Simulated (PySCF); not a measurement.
**Excited-state calculation, with input and output: C6H4F3N**

System: C6H4F3N (4-(trifluoromethyl)pyridine), SMILES FC(F)(F)c1ccncc1.
Method: TDA PBE0/pcSseg-0, vertical, gas phase, core orbitals frozen in the response (PySCF 2.14.0).

The geometry comes from this level: GFN2-xTB. It belongs to a series of runs on one base structure; here: PBE0/pcSseg-0; 12 states, TDA; guess vsap.

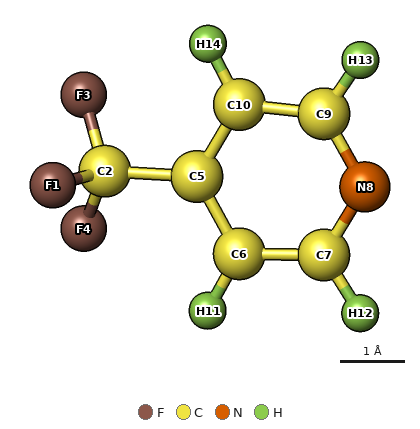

Fig. 1: The input geometry (ball-and-stick view, seen at a tilt; atoms are numbered from 1 in the order of the input). Bond lengths as drawn: C–C 1.39 to 1.51 Å, C–F 1.34 to 1.35 Å, C–H 1.08 Å and C–N 1.32 Å.

**The input**
```
{"job": {"kind": "uv", "xc": "PBE0", "basis": "pcSseg-0", "nstates": 12, "ntriplets": 0, "tda": true, "scf": {"guess": "vsap"}}, "charge": 0, "multiplicity": 1}
F      2.548671     0.095776     1.049525
C      1.962637    -0.057801    -0.153124
F      2.414067    -1.219454    -0.646839
F      2.453555     0.911922    -0.937897
C      0.461157    -0.016096    -0.050837
C     -0.210717     1.194759    -0.151465
C     -1.593511     1.172251    -0.031722
N     -2.285850     0.067840     0.175318
C     -1.636938    -1.076968     0.276446
C     -0.256674    -1.183409     0.172895
H      0.323739     2.115472    -0.322758
H     -2.171955     2.082675    -0.106283
H     -2.249784    -1.951118     0.448038
H      0.240924    -2.136323     0.256538
```

The first line tells a small driver script what to run in PySCF; the rest is the geometry in Å.

Hardware: 1 CPU thread, shared host.

Command:
```bash
OMP_NUM_THREADS=1 python <driver script> task.json out
```

**What the program printed**
```
final grid: 134544 points
cycle   1  E = -582.8809968788  dE = -2.138e-01  |g| = 1.365e+00  |ddm| = 3.804e+00
cycle   2  E = -582.8682883692  dE =  1.271e-02  |g| = 1.502e+00  |ddm| = 3.763e+00
cycle   3  E = -583.3520908131  dE = -4.838e-01  |g| = 3.344e-01  |ddm| = 1.969e+00
cycle   4  E = -583.3732259157  dE = -2.114e-02  |g| = 7.185e-02  |ddm| = 3.956e-01
cycle   5  E = -583.3740517461  dE = -8.258e-04  |g| = 4.918e-02  |ddm| = 1.486e-01
cycle   6  E = -583.3746322625  dE = -5.805e-04  |g| = 7.350e-03  |ddm| = 5.978e-02
cycle   7  E = -583.3746446871  dE = -1.242e-05  |g| = 7.732e-04  |ddm| = 9.060e-03
cycle   8  E = -583.3746447635  dE = -7.636e-08  |g| = 5.122e-04  |ddm| = 1.078e-03
cycle   9  E = -583.3746448217  dE = -5.821e-08  |g| = 4.294e-05  |ddm| = 5.299e-04
cycle  10  E = -583.3746448222  dE = -5.411e-10  |g| = 2.557e-05  |ddm| = 9.320e-05
converged SCF energy = -583.3746448222

Static polarisability (au): isotropic 56.900, principal 31.259 69.665 69.775

Singlet excitations
state   eV       nm        f      main configurations
  1   4.3705    283.7   0.00540   H->L 0.99
  2   4.7903    258.8   0.00000   H->L+1 1.00
  3   5.8417    212.2   0.04118   H-1->L 0.69, H-2->L+1 0.30
  4   7.1052    174.5   0.00270   H-1->L+1 0.54, H-2->L 0.43
  5   7.9142    156.7   0.00007   H-3->L 0.99
  6   8.3173    149.1   0.81845   H-2->L 0.44, H-1->L+1 0.37, H->L+2 0.10
  7   8.3846    147.9   0.00316   H-4->L 0.96
  8   8.3881    147.8   0.60519   H-2->L+1 0.64, H-1->L 0.25
  9   8.4994    145.9   0.01192   H-3->L+1 0.98
 10   8.8987    139.3   0.06655   H->L+2 0.73, H->L+3 0.13
 11   8.9821    138.0   0.02979   H->L+3 0.80, H->L+2 0.11
 12   9.0252    137.4   0.00220   H-5->L 0.96
```

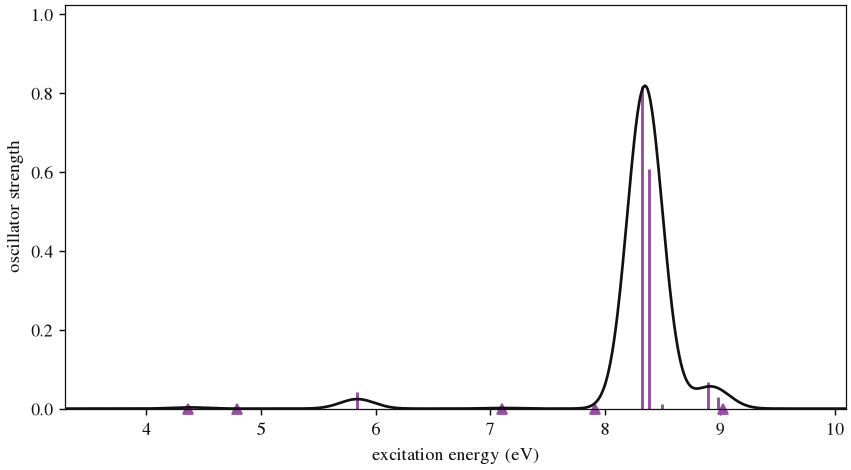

Fig. 2: Computed excitations as sticks (degenerate states added up, dark ones marked on the axis), with a Gaussian envelope of 0.35 eV full width at half maximum, scaled to the tallest. Of the 12 states the lowest lies at 4.37 eV (f = 0.005); the strongest line is at 8.32 eV, or 149 nm (f = 0.818).

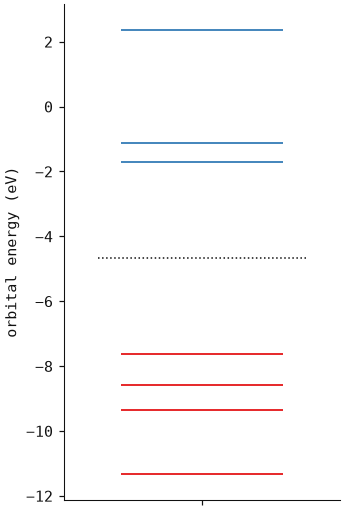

Fig. 3: Orbital energies near the frontier; the dotted line parts filled from empty levels, and levels within 0.02 eV of each other stand side by side. Highest filled −7.64 eV, lowest empty −1.70 eV, 5.94 eV apart.

**Key numbers**

```json
{"quantity": "outcome", "value": "converged"}
{"quantity": "total energy", "value": "−583.374645 hartree"}
{"quantity": "HOMO", "value": "−7.64 eV"}
{"quantity": "LUMO", "value": "−1.70 eV"}
{"quantity": "dipole moment", "value": "0.45 D"}
{"quantity": "mean polarisability", "value": "56.90 a.u."}
{"quantity": "lowest excitation", "value": "4.37 eV"}
{"quantity": "wall time", "value": "13 s"}
{"quantity": "peak memory", "value": "0.59 GiB"}
```

**Remarks**

Settings chosen away from the usual ones: PBE0/pcSseg-0; 12 states, TDA; guess vsap.

Hardware used: one thread of Arm Neoverse V1. The machine was shared with other jobs.
